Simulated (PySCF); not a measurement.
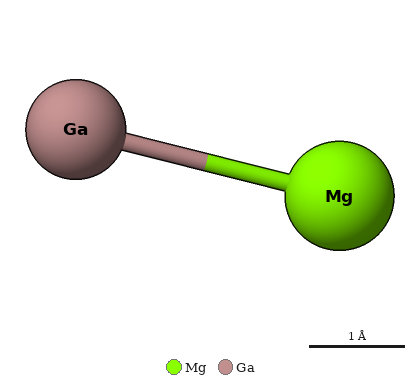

A diatomic species, drawn at its HF/def2-SVPD (ROHF) bond length. Charge −1, triplet. Singly occupied orbitals: π↑↑. Program: PySCF 2.14.0; Mg def2-SVPD, Ga def2-SVPD; non-relativistic.

Give the equilibrium distance, the harmonic wavenumber and the dissociation energy to ground-configuration atoms with HF/def2-SVPD (ROHF); MP2/def2-SVPD (ROHF); SCS-MP2/def2-SVPD (ROHF); r2SCAN0/def2-SVPD (UKS).

The species is GaMg(-).

```
                   level  r_e (Å)  ω_e (cm⁻¹)  D_e (eV)
     HF/def2-SVPD (ROHF)    2.909         145      0.68
    MP2/def2-SVPD (ROHF)    2.677         224      1.26
SCS-MP2/def2-SVPD (ROHF)    2.703         211      1.11
 r2SCAN0/def2-SVPD (UKS)    2.654         226      1.46
```
